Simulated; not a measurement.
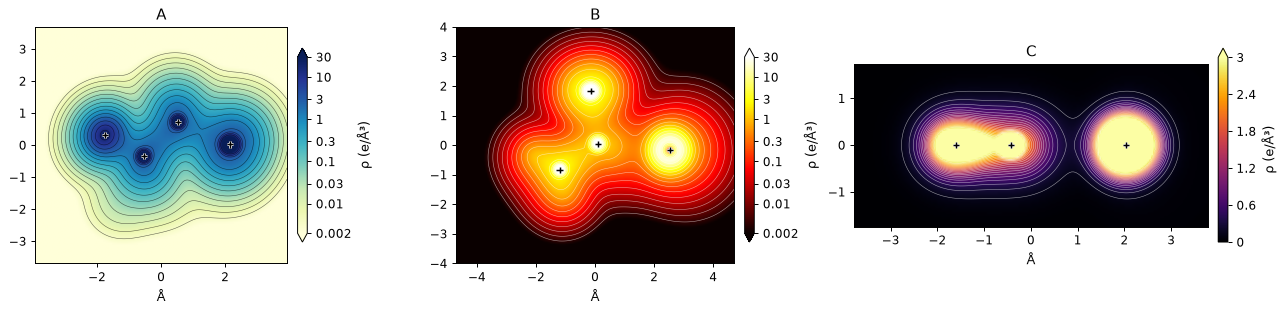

The electron density of 3 systems, each on a plane through atoms (crosses mark nuclei in the plane).

The calculation used isolated molecule in a Gaussian basis; Kohn-Sham density functional theory, functional PBE0.

System 1: C₃H₆ClF, the plane of atoms C2, C3 and Cl4. Geometry: PBE0-D3(BJ)/def2-SVP.

```xyz
11

C    -0.7849   -0.2633    0.5518
C    -0.0647    0.1976   -0.6898
C    -0.8227    1.2265   -1.5110
Cl   -2.3006    0.5295   -2.2186
F     1.1261    0.8017   -0.3312
H    -0.9914    0.5932    1.2117
H    -0.1680   -0.9874    1.1021
H    -1.7378   -0.7403    0.2842
H     0.1780   -0.6629   -1.3384
H    -0.1888    1.5841   -2.3331
H    -1.1126    2.0830   -0.8857
```

System 2: CCaN (charge −1), a plane that holds the molecular axis. Geometry: PBE0-D4/def2-TZVPD; the highest occupied orbital lies above zero, a sign that basis and functional describe the outermost electron poorly.

```xyz
3

C     0.0000    0.0000   -0.4365
Ca    0.0000    0.0000    2.0353
N     0.0000    0.0000   -1.5988
```

System 3: CH₃BClIn, the plane of atoms C1, B2 and In4. Geometry: B3LYP-D3(BJ)/def2-SVP; core potentials replace the inner electrons of In.

```json
{"atom": "C", "x (Å)": "-1.3117", "y (Å)": "1.4565", "z (Å)": "1.3213"}
{"atom": "B", "x (Å)": "-2.4859", "y (Å)": "0.5080", "z (Å)": "1.7285"}
{"atom": "Cl", "x (Å)": "-2.6745", "y (Å)": "-1.0001", "z (Å)": "0.7430"}
{"atom": "In", "x (Å)": "-4.2397", "y (Å)": "0.2729", "z (Å)": "3.4318"}
{"atom": "H", "x (Å)": "-0.4484", "y (Å)": "1.1421", "z (Å)": "1.9445"}
{"atom": "H", "x (Å)": "-1.4991", "y (Å)": "2.5109", "z (Å)": "1.5802"}
{"atom": "H", "x (Å)": "-0.9933", "y (Å)": "1.3780", "z (Å)": "0.2677"}
```

Which map belongs to which system?

Answer. Panel A is system 1, C₃H₆ClF: the plane holds C, Cl and F. C–F (1.38 Å): ρ at the midpoint is about 2.1 e/Å³, with its minimum of 1.6 e/Å³ about 0.5 Å from C. Panel B is system 3, CH₃BClIn: the plane holds C, B, Cl and In. C–B (1.56 Å): ρ is about 1.4 e/Å³ halfway. Panel C is system 2, CCaN: the plane holds C, Ca and N. C–N (1.16 Å): ρ is about 3.7 e/Å³ halfway.

Timing: 3 timed runs behind this (inputs of 3 to 11 atoms) took 2.6 to 13 s of wall time each, on 1 to 2 threads of Arm Neoverse V1. Launch command of the longest: `dft run input.yaml --threads 1 --pin off --max-ram 2610MiB --events-out events.jsonl --progress --plain --runs-dir runs`. The hosts were shared with other jobs. The program was a development build.
